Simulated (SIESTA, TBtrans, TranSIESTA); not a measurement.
# Transport through BN in line between two Ru chains (relaxed at zero bias, lead layers held), part 5 of 5

How does BN in line between two Ru chains (relaxed at zero bias, lead layers held) carry current as the voltage rises? The current runs along the third cell vector; the first and last atoms are layers of the leads.

SIESTA 5.4.2, TranSIESTA 5.4.2 and TBtrans 5.4.2; PBE, numerical atomic orbitals (DZP), PseudoDojo norm-conserving files converted to PSML; Green functions with half-infinite leads (the session's first sound run).

So far, transmission at the Fermi level: step 5 (transmission at zero bias, case first run) 0.906; step 9 (bias 0.6 V) 0.916; step 11 (bias 0.9 V) 0.920; step 12 (bias 1.2 V) 0.921; step 15 (case bias reversed, bias -0.3 V) 0.898.

**16. Transmission and current under bias, case bias reversed, bias -0.6 V**

Level of this step: PBE, numerical atomic orbitals (DZP), PseudoDojo norm-conserving files converted to PSML; open system by non-equilibrium Green functions (TBtrans).

The self-consistent run for this step, of the same form as before, is left out; it ended after 36 cycles with 0.016 electron out of balance.

TBT.fdf reads:

```
TS.Voltage -0.6 eV
%block TBT.k
  1 0 0 0.0
  0 1 0 0.0
  0 0 1 0.0
%endblock TBT.k
%block TBT.Contour.line
  from -2.0125 eV to 2.0125 eV
  delta 0.025 eV
  method mid-rule
%endblock TBT.Contour.line
TBT.T.Bulk true
TBT.DOS.Gf true
TBT.T.Eig 3
TBT.Elecs.Eta 0.0001 eV
TBT.DOS.A true
TBT.Current.Orb true
%include DEV.fdf
```

The run is started by

```console
> OMP_NUM_THREADS=1 mpirun -n 4 tbtrans TBT.fdf > reverse.tbt-0.6.out
```

The log of the run:

```text
[set-up: chosen lines alone; mixer, timer, moment and ruler lines and repeats of a warning are left out throughout]
                           *  WELCOME TO TBtrans  *
reinit: Reading from file TBT.fdf
reinit: System Label: DEV
tbt: Number of transport k-points = 1
tbt: Electronic temperature (reference)             =  300.0000 K
tbt: Voltage                                        =   -0.6000 Volts
tbt:           >> Electrodes <<
tbt: >> Left
tbt:   Chemical shift                               =   -0.300000 eV
tbt:   Electronic temperature                       =  300.000000 K
[...]
tbt:   Chemical shift                               =    0.300000 eV
tbt:   Electronic temperature                       =  300.000000 K
tbt:   Electrode self-energy imaginary Eta          =  0.1000E-03 eV
ts:              >> TBtrans contour <<
 Left principal cell is perfect!
 Right principal cell is perfect!
Region (6): [A]-device
  [ 5 -- 10 ]
  [ 1 -- 4 ]
  [ 5 -- 7 ]
  [ 11 -- 14 ]
  [ 7 -- 10 ]
Region (2): [TRI] device region
tbt: [memory] sum of electrode and sparse: 1.229 MB
tbt: Estimated file size of DEV.TBT.nc: 5.006 MB
[...]
Currents (ensure entire Fermi function window):
Left -> Right, V [V] / I [A]: -.600000     V / -.207304E-04 A
Left -> Right, V [V] / P [W]: -.600000     V / -.631425E-05 W
```

It took 2.8 s on 4 MPI ranks of Arm Neoverse V1, shared host; peak memory 0.21 GiB.

One spin; bias -0.6 V. Table of transmission by energy, zero at the mean Fermi level:

| energy (eV) | transmission |
| --- | --- |
| -2.0000 | 1.08 |
| -1.7500 | 0.955 |
| -1.5000 | 0.856 |
| -1.2500 | 0.833 |
| -1.0000 | 0.793 |
| -0.7500 | 0.821 |
| -0.5000 | 0.841 |
| -0.2500 | 0.862 |
| 0.0000 | 0.889 |
| 0.2500 | 0.926 |
| 0.5000 | 0.977 |
| 0.7500 | 1.04 |
| 1.0000 | 1.13 |
| 1.2500 | 1.24 |
| 1.5000 | 1.23 |
| 1.7500 | 1.00 |
| 2.0000 | 0.0399 |

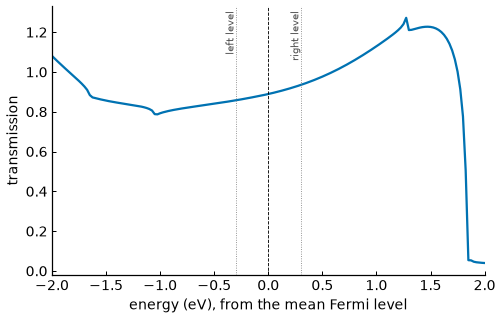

Transmission against energy.

The current is -41.5 μA for both spins, so I/V is 0.892 G0. TBtrans prints one spin, half of that.

**17. Self-consistent junction under bias, case bias reversed, bias -0.9 V**

This step: PBE, numerical atomic orbitals (DZP), PseudoDojo norm-conserving files converted to PSML; open system by non-equilibrium Green functions (TranSIESTA 5.4.2).

The bias moves on to -0.9 V from the last converged density.

DEV.fdf reads:

```
SystemLabel DEV
NumberOfAtoms 14
NumberOfSpecies 3
%block ChemicalSpeciesLabel
  1 44 Ru
  2 5 B
  3 7 N
%endblock ChemicalSpeciesLabel
LatticeConstant 1.0 Ang
%block LatticeVectors
  9.000000 0.000000 0.000000
  0.000000 9.000000 0.000000
  0.000000 0.000000 29.625000
%endblock LatticeVectors
AtomicCoordinatesFormat Ang
%block AtomicCoordinatesAndAtomicSpecies
  4.500000 4.500000 1.125000 1
  4.500000 4.500000 3.375000 1
  4.500000 4.500000 5.625000 1
  4.500000 4.500000 7.875000 1
  4.500000 4.500000 10.054979 1
  4.500000 4.500000 12.205525 1
  4.500000 4.500000 14.241594 2
  4.500000 4.500000 15.556855 3
  4.500000 4.500000 17.407377 1
  4.500000 4.500000 19.525904 1
  4.500000 4.500000 21.750000 1
  4.500000 4.500000 24.000000 1
  4.500000 4.500000 26.250000 1
  4.500000 4.500000 28.500000 1
%endblock AtomicCoordinatesAndAtomicSpecies
XC.Functional GGA
XC.Authors PBE
PAO.BasisSize DZP
PAO.EnergyShift 0.01 Ry
PAO.SplitNorm 0.15
Mesh.Cutoff 300 Ry
ElectronicTemperature 300 K
Spin non-polarized
MaxSCFIterations 120
SCF.MustConverge true
SCF.DM.Tolerance 0.002
SCF.H.Tolerance 0.03 eV
TS.SCF.DM.Tolerance 0.0001
TS.SCF.H.Tolerance 3.675e-04 Ry
SCF.Mixer.Method Pulay
SCF.Mixer.Weight 0.1
SCF.Mixer.History 4
WriteMullikenPop 1
%block kgrid.MonkhorstPack
  1 0 0 0.0
  0 1 0 0.0
  0 0 6 0.0
%endblock kgrid.MonkhorstPack
%block TS.Elecs
  Left
  Right
%endblock TS.Elecs
%block TS.Elec.Left
  HS ELEC.TSHS
  DM-init bulk
  chemical-potential Left
  semi-inf-direction -A3
  electrode-position 1
  bulk true
  Eta 0.0001 eV
  Out-of-core true
  tbt.Out-of-core false
%endblock TS.Elec.Left
%block TS.Elec.Right
  HS ELEC.TSHS
  DM-init bulk
  chemical-potential Right
  semi-inf-direction +A3
  electrode-position end -1
  bulk true
  Eta 0.0001 eV
  Out-of-core true
  tbt.Out-of-core false
%endblock TS.Elec.Right
%block TS.ChemPots
  Left
  Right
%endblock TS.ChemPots
%block TS.ChemPot.Left
  mu V/2
  contour.eq
    begin
      C-Left
      T-Left
    end
%endblock TS.ChemPot.Left
%block TS.Contour.C-Left
  part circle
  from -100.0 eV + V/2 to -10 kT + V/2
  points 40
  method g-legendre
%endblock TS.Contour.C-Left
%block TS.Contour.T-Left
  part tail
  from prev to inf
  points 10
  method g-fermi
%endblock TS.Contour.T-Left
%block TS.ChemPot.Right
  mu -V/2
  contour.eq
    begin
      C-Right
      T-Right
    end
%endblock TS.ChemPot.Right
%block TS.Contour.C-Right
  part circle
  from -100.0 eV - V/2 to -10 kT - V/2
  points 40
  method g-legendre
%endblock TS.Contour.C-Right
%block TS.Contour.T-Right
  part tail
  from prev to inf
  points 10
  method g-fermi
%endblock TS.Contour.T-Right
TS.Elecs.Neglect.Principal true
TS.Contours.Eq.Pole 2.5 eV
%block TS.Contours.nEq
  neq
%endblock TS.Contours.nEq
%block TS.Contour.nEq.neq
  part line
  from -|V|/2 - 5 kT to |V|/2 + 5 kT
  delta 0.02 eV
  method mid-rule
%endblock TS.Contour.nEq.neq
SaveElectrostaticPotential true
DM.UseSaveDM true
SolutionMethod transiesta
TS.Voltage -0.9 eV
TS.SCF.dQ.Converge false
TS.Contours.nEq.Eta 0.005 eV
```

The run is started by

```console
> OMP_NUM_THREADS=1 mpirun -n 4 siesta DEV.fdf > reverse.scf-0.9.out
```

The log of the run:

```text
[...]
initatomlists: Number of atoms, orbitals, and projectors:     14   254   232
siesta: k-grid: Number of k-points = 4
ts: Voltage                                         =   -0.9000 Volts
Attempting to read DM, EDM from TSDE file... Succeeded...
InitMesh: MESH = 96 x 96 x 320 = 2949120
[...]
iscf     Eharris(eV)        E_KS(eV)     FreeEng(eV)     dDmax    Ef(eV) dHmax(eV)
[...]
ts-scf:   34   -42125.323961   -42125.331419   -42125.331419  0.000423 -4.429842  0.015922
ts-q:    71.305    63.093     0.780    63.093     0.839  0.178E-01
[...]
ts-q:    71.304    63.093     0.780    63.093     0.839  0.167E-01
ts-scf:   37   -42125.339531   -42125.339441   -42125.339441  0.000051 -4.429842  0.002314
[...]
SCF Convergence by DM+H criterion
max |DM_out - DM_in|         :     0.0000508877
max |H_out - H_in|      (eV) :     0.0023142440
     Q(TS) - Q(dev)          :     0.0167012919
SCF cycle converged after 37 iterations
Total charge                  [Q]  :    200.01670
Excess charge                [dQ]  :  1.67013E-02
siesta:         Total =  -33297.093074
siesta:         Fermi =      -4.429842
dhscf: Vacuum level (max, mean) =    0.498756    0.113787 eV
Job completed
```

Elapsed: 41 s, on 4 MPI ranks; peak memory 1.2 GiB.

The potential energy less that at 0 V, bias -0.9 V oscillates, so the rows of the table below give means over windows of 2 Å about each position, cut where the curve ends. Its maxima inside the range that stand out by 2 % of the span (Å: eV): 5.4: -0.424, 10.7: -0.370, 17.5: 0.498, 19.5: 0.470, 21.7: 0.458. Its minima: 8.0: -0.459, 12.2: -0.492, 18.9: 0.373, 20.2: 0.409, 24.5: 0.430.

Electrostatic, mean over the points within 1.5 Å of the atoms' projections. The potential energy less that at 0 V, bias -0.9 V by z; means over each step:

| z (Å) | potential energy less that at 0 V, bias -0.9 V (eV) |
| --- | --- |
| 0 | -0.447 |
| 2 | -0.438 |
| 4 | -0.428 |
| 6 | -0.427 |
| 8 | -0.450 |
| 10 | -0.416 |
| 12 | -0.423 |
| 14 | -0.0968 |
| 16 | 0.194 |
| 18 | 0.435 |
| 20 | 0.430 |
| 22 | 0.452 |
| 24 | 0.433 |
| 26 | 0.434 |
| 28 | 0.443 |

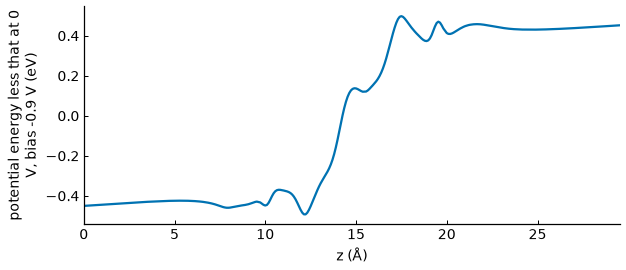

Potential energy less that at 0 V, bias -0.9 V, plotted against z.

The open region is not held to a fixed charge; it ends 0.017 electron over neutrality, which is small.

**18. Transmission and current under bias, case bias reversed, bias -0.9 V**

This step: PBE, numerical atomic orbitals (DZP), PseudoDojo norm-conserving files converted to PSML; open system by non-equilibrium Green functions (TBtrans 5.4.2).

TBT.fdf, as its differences from that of step 16:

```diff
@@ -1,2 +1,2 @@
-TS.Voltage -0.6 eV
+TS.Voltage -0.9 eV
 %block TBT.k
```

The run is started by

```console
> OMP_NUM_THREADS=1 mpirun -n 4 tbtrans TBT.fdf > reverse.tbt-0.9.out
```

The log of the run:

```text
[set-up: chosen lines alone; mixer, timer, moment and ruler lines and repeats of a warning are left out throughout]
                           *  WELCOME TO TBtrans  *
reinit: Reading from file TBT.fdf
reinit: System Label: DEV
tbt: Number of transport k-points = 1
tbt: Electronic temperature (reference)             =  300.0000 K
tbt: Voltage                                        =   -0.9000 Volts
tbt:           >> Electrodes <<
tbt: >> Left
tbt:   Chemical shift                               =   -0.450000 eV
tbt:   Electronic temperature                       =  300.000000 K
[...]
tbt:   Chemical shift                               =    0.450000 eV
tbt:   Electronic temperature                       =  300.000000 K
tbt:   Electrode self-energy imaginary Eta          =  0.1000E-03 eV
ts:              >> TBtrans contour <<
 Left principal cell is perfect!
 Right principal cell is perfect!
Region (6): [A]-device
  [ 5 -- 10 ]
  [ 1 -- 4 ]
  [ 5 -- 7 ]
  [ 11 -- 14 ]
  [ 7 -- 10 ]
Region (2): [TRI] device region
tbt: [memory] sum of electrode and sparse: 1.229 MB
tbt: Estimated file size of DEV.TBT.nc: 5.006 MB
[...]
Currents (ensure entire Fermi function window):
Left -> Right, V [V] / I [A]: -.900000     V / -.309256E-04 A
Left -> Right, V [V] / P [W]: -.900000     V / -.142661E-04 W
```

Run time: 2.8 s. Hardware: 4 MPI ranks; peak memory 0.21 GiB.

One spin; bias -0.9 V. The transmission by energy, zero at the mean Fermi level:

| energy (eV) | transmission |
| --- | --- |
| -2.000 | 1.14 |
| -1.800 | 0.981 |
| -1.600 | 0.913 |
| -1.400 | 0.876 |
| -1.200 | 0.851 |
| -1.000 | 0.824 |
| -0.800 | 0.800 |
| -0.600 | 0.821 |
| -0.400 | 0.837 |
| -0.200 | 0.856 |
| 0.000 | 0.880 |
| 0.200 | 0.912 |
| 0.400 | 0.954 |
| 0.600 | 1.01 |
| 0.800 | 1.07 |
| 1.000 | 1.14 |
| 1.125 | 1.23 |
| 1.200 | 1.17 |
| 1.400 | 1.16 |
| 1.600 | 0.947 |
| 1.800 | 0.0494 |
| 2.000 | 0.0492 |

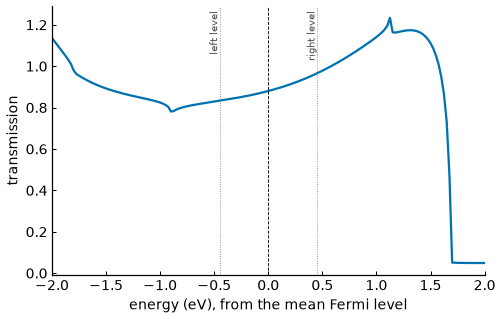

Transmission, plotted against energy.

The current is -61.9 μA for both spins, so I/V is 0.887 G0. TBtrans prints one spin, half of that.

**19. The series together**

Results by setting:

| bias (V) | current (A, both spins) |
| --- | --- |
| -0.9 | -6.19e-5 |
| -0.6 | -4.15e-5 |
| -0.3 | -2.09e-5 |
| 0.3 | 2.12e-5 |
| 0.6 | 4.26e-5 |
| 0.9 | 6.42e-5 |
| 1.2 | 8.56e-5 |

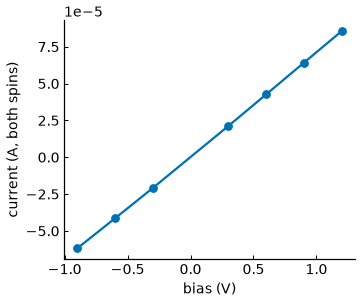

The series as plots.

The runs together. Table of transmission by energy, zero at the mean Fermi level:

| energy (eV) | -0.9 | -0.6 | -0.3 | 0.6 | 0.9 | 1.2 |
| --- | --- | --- | --- | --- | --- | --- |
| -2.000 | 1.14 | 1.08 | 1.02 | 0.867 | 0.819 | 0.768 |
| -1.500 | 0.893 | 0.856 | 0.816 | 0.758 | 0.738 | 0.715 |
| -1.000 | 0.824 | 0.793 | 0.800 | 0.736 | 0.743 | 0.737 |
| -0.500 | 0.829 | 0.841 | 0.848 | 0.841 | 0.827 | 0.805 |
| 0.000 | 0.880 | 0.889 | 0.898 | 0.916 | 0.920 | 0.921 |
| 0.500 | 0.978 | 0.977 | 0.978 | 1.00 | 1.02 | 1.04 |
| 1.000 | 1.14 | 1.13 | 1.12 | 1.15 | 1.19 | 1.24 |
| 1.125 | 1.23 | 1.18 | 1.17 | 1.21 | 1.28 | 1.28 |
| 1.275 | 1.17 | 1.27 | 1.24 | 1.31 | 1.31 | 1.38 |
| 1.425 | 1.16 | 1.23 | 1.33 | 1.36 | 1.42 | 1.51 |
| 1.500 | 1.11 | 1.23 | 1.29 | 1.41 | 1.47 | 1.45 |
| 1.750 | 0.0499 | 1.00 | 1.28 | 1.56 | 0.0595 | 0.0577 |
| 2.000 | 0.0492 | 0.0399 | 0.0394 | 0.0377 | 0.0620 | 0.0554 |

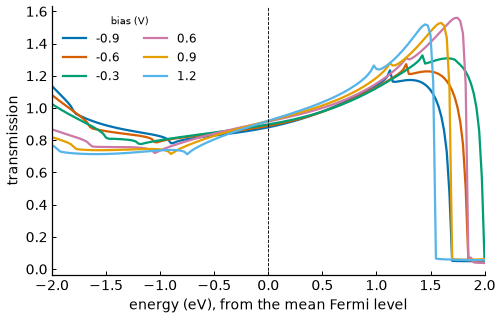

Transmission against energy.

**20. Current against voltage, case bias reversed**

This step: PBE, numerical atomic orbitals (DZP), PseudoDojo norm-conserving files converted to PSML; open system by non-equilibrium Green functions (SIESTA post-processed).

Table of current through one cell, both spins by bias:

| bias (V) | self-consistent (μA) | from the zero-bias transmission (μA) |
| --- | --- | --- |
| 0.000 | 0 | 0 |
| -0.300 | -20.9 | -21.1 |
| -0.600 | -41.5 | -42.2 |
| -0.900 | -61.9 | -63.4 |

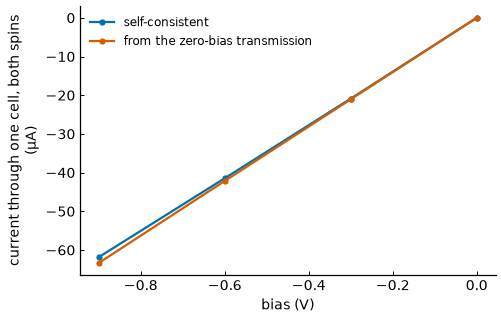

Current through one cell, both spins, plotted against bias.

**21. Self-consistent junction, 0 V: mesh = 200 and basis = "SZ"**

This step: PBE, numerical atomic orbitals (SZ), PseudoDojo norm-conserving files converted to PSML; open system by non-equilibrium Green functions (TranSIESTA 5.4.2).

Changed here: mesh cutoff 200 Ry, basis SZ. The real-space mesh must resolve the hardest pseudopotential. The electrode was run again at this level first.

DEV.fdf, as its differences from that of step 17:

```diff
@@ -33,9 +33,9 @@
 XC.Authors PBE
-PAO.BasisSize DZP
+PAO.BasisSize SZ
 PAO.EnergyShift 0.01 Ry
 PAO.SplitNorm 0.15
-Mesh.Cutoff 300 Ry
+Mesh.Cutoff 200 Ry
 ElectronicTemperature 300 K
 Spin non-polarized
-MaxSCFIterations 120
+MaxSCFIterations 200
 SCF.MustConverge true
@@ -44,6 +44,6 @@
 TS.SCF.DM.Tolerance 0.0001
-TS.SCF.H.Tolerance 3.675e-04 Ry
+TS.SCF.H.Tolerance 2.205e-04 Ry
 SCF.Mixer.Method Pulay
 SCF.Mixer.Weight 0.1
-SCF.Mixer.History 4
+SCF.Mixer.History 10
 WriteMullikenPop 1
@@ -138,3 +138,3 @@
 SolutionMethod transiesta
-TS.Voltage -0.9 eV
+TS.Voltage 0 eV
 TS.SCF.dQ.Converge false
```

The run is started by

```console
> OMP_NUM_THREADS=1 mpirun -n 4 siesta DEV.fdf > main.v0.scf0.out
```

The log of the run:

```text
[...]
initatomlists: Number of atoms, orbitals, and projectors:     14   128   232
siesta: k-grid: Number of k-points = 4
ts: Voltage                                         =    0.0000 Volts
Attempting to read DM, EDM from TSDE file... Failed...
Attempting to read DM from file... Failed...
InitMesh: MESH = 80 x 80 x 256 = 1638400
[...]
iscf     Eharris(eV)        E_KS(eV)     FreeEng(eV)     dDmax    Ef(eV) dHmax(eV)
[...]
ts-scf:   15   -42242.984799   -42242.990971   -42242.990971  0.000689 -3.195948  0.052044
[...]
ts-q:    71.490    63.445     0.625    63.445     0.543  0.103E+00
ts-scf:   18   -42243.002037   -42243.002313   -42243.002313  0.000052 -3.195948  0.001521
[...]
SCF Convergence by DM+H criterion
max |DM_out - DM_in|         :     0.0000522529
max |H_out - H_in|      (eV) :     0.0015208353
     Q(TS) - Q(dev)          :     0.1027483447
SCF cycle converged after 18 iterations
Total charge                  [Q]  :    200.10275
Excess charge                [dQ]  :  1.02748E-01
siesta:         Total =  -33282.477053
siesta:         Fermi =      -3.195948
dhscf: Vacuum level (max, mean) =    1.062424    0.346973 eV
Job completed
```

Run time: 20 s. Hardware: 4 MPI ranks; peak memory 0.82 GiB.

Numbers from this step:

| Item | Value |
| --- | --- |
| orbitals | 128 |
| excess charge of the open region | 0.103 e |

The open region is not held to a fixed charge; it ends 0.10 electron over neutrality, which is much: levels can be shifted. The largest force on an atom between the electrode layers and over 3 Å from them is 3.3 eV/Å.

**22. T(E) at 0 V: mesh = 200 and basis = "SZ"**

This step: PBE, numerical atomic orbitals (SZ), PseudoDojo norm-conserving files converted to PSML; open system by non-equilibrium Green functions (TBtrans 5.4.2).

TBT.fdf, as its differences from that of step 18:

```diff
@@ -1,2 +1,2 @@
-TS.Voltage -0.9 eV
+TS.Voltage 0 eV
 %block TBT.k
```

The run is started by

```console
> OMP_NUM_THREADS=1 mpirun -n 4 tbtrans TBT.fdf > main.v0.tbt0.out
```

The log of the run:

```text
[set-up: chosen lines alone; mixer, timer, moment and ruler lines and repeats of a warning are left out throughout]
                           *  WELCOME TO TBtrans  *
reinit: Reading from file TBT.fdf
reinit: System Label: DEV
tbt: Number of transport k-points = 1
tbt: Electronic temperature (reference)             =  300.0000 K
tbt: No applied bias
tbt:           >> Electrodes <<
tbt: >> Left
tbt:   Chemical shift                               =    0.000000 eV
tbt:   Electronic temperature                       =  300.000000 K
[...]
tbt:   Electronic temperature                       =  300.000000 K
tbt:   Electrode self-energy imaginary Eta          =  0.1000E-03 eV
ts:              >> TBtrans contour <<
 Left principal cell is perfect!
 Right principal cell is perfect!
Region (6): [A]-device
  [ 5 -- 10 ]
  [ 1 -- 4 ]
  [ 5 -- 7 ]
  [ 11 -- 14 ]
  [ 7 -- 10 ]
Region (2): [TRI] device region
tbt: [memory] sum of electrode and sparse: 302.664 kB
tbt: Estimated file size of DEV.TBT.nc: 1.119 MB
[...]
Currents (ensure entire Fermi function window):
Left -> Right, V [V] / I [A]:  0.00000     V /  0.00000     A
Left -> Right, V [V] / P [W]:  0.00000     V /  0.00000     W
```

The job ended after 0.97 s (4 MPI ranks; peak memory 0.21 GiB).

Numbers from this step:

```
transmission at the Fermi level : 1.020
conductance                     : 1.020 G₀
thermopower                     : -0.1944 μV/K
```

One spin. Transmission against energy, zero at the Fermi level:

| energy (eV) | transmission |
| --- | --- |
| -2.0000 | 0.907 |
| -1.7500 | 0.826 |
| -1.5000 | 0.849 |
| -1.2500 | 0.885 |
| -1.0000 | 0.925 |
| -0.7500 | 0.961 |
| -0.5000 | 0.990 |
| -0.2500 | 1.01 |
| 0.0000 | 1.02 |
| 0.2500 | 1.02 |
| 0.5000 | 1.03 |
| 0.7500 | 1.04 |
| 1.0000 | 1.06 |
| 1.2500 | 1.10 |
| 1.5000 | 1.17 |
| 1.7500 | 1.20 |
| 2.0000 | 1.27 |

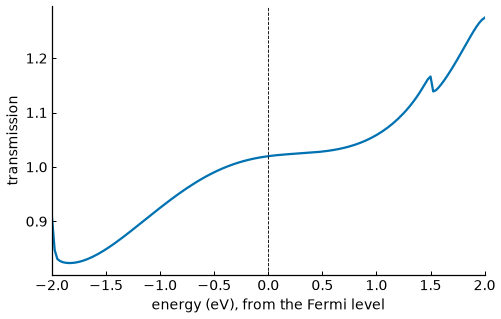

Transmission against energy.

The conductance is 1.02 G0, 13 % over that of the case first run. The largest eigenchannels at the Fermi level pass 0.44, 0.44 and 0.13.

**23. The I-V curve, case mesh cutoff 200 Ry, basis SZ**

This step: PBE, numerical atomic orbitals (SZ), PseudoDojo norm-conserving files converted to PSML; open system by non-equilibrium Green functions (SIESTA post-processed).

Table of current through one cell, both spins by bias:

| bias (V) | self-consistent (μA) | from the zero-bias transmission (μA) |
| --- | --- | --- |
| 0.000 | 0 | 0 |
| 0.300 | 24.2 | 23.7 |
| 0.600 | 49.1 | 47.3 |

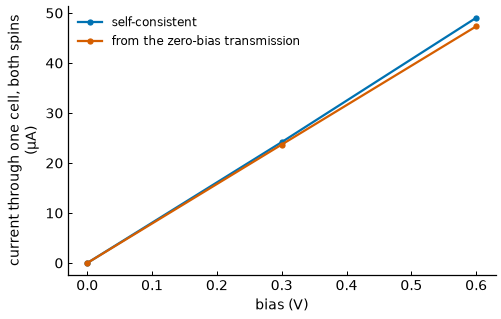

Current through one cell, both spins, plotted against bias.

**24. Summary of results**

```yaml
conductance_first_run: 0.906 G₀
conductance_mesh_cutoff_200_ry_basis_sz: 1.02 G₀
largest_force_component_left_on_a_free_atom_in_the_relaxation_shown_at_its_settings: 0.0407 eV/Å
current_at_1p2_v_first_run: 85.6 μA
current_at_minus_0p9_v_bias_reversed: -61.9 μA
current_at_0p6_v_mesh_cutoff_200_ry_basis_sz: 49.1 μA
```

The junction conducts 0.906 G0 at zero bias and carries 85.6 μA at 1.2 V. At ±0.9 V the two polarities differ by a factor of 1.04. In the case first run the junction passes 15 % of what the lead's channels allow. At 1.2 V the self-consistent current is 1.0 times what the zero-bias transmission gives. The open region's charge is off by over 0.1 electron in 1 of the runs shown, so levels there can be shifted. No spin polarisation was allowed, although thin structures of Ru can carry moments. The leads are evenly spaced chains of single atoms, an idealisation: real ones can dimerise or buckle, and some carry moments. Of the session's 31 records, 10 are not shown: repeated electrode runs and relaxations, cycles of the same form as earlier ones, some side tests of settings, or summaries that rest on unsound runs.

[Logs are printed without paths, hosts, clocks, repeated set-up lines and the standing remarks that a program may print on its own settings, such as how far it seeks lower states.]

[Hosts, paths, dates, database ids (printed as entryN), source tags and the programs' standing remarks are cut or masked in the printed files.]

[The hand estimate by Mott's formula is printed only where it lies within 25 % of the full integral.]
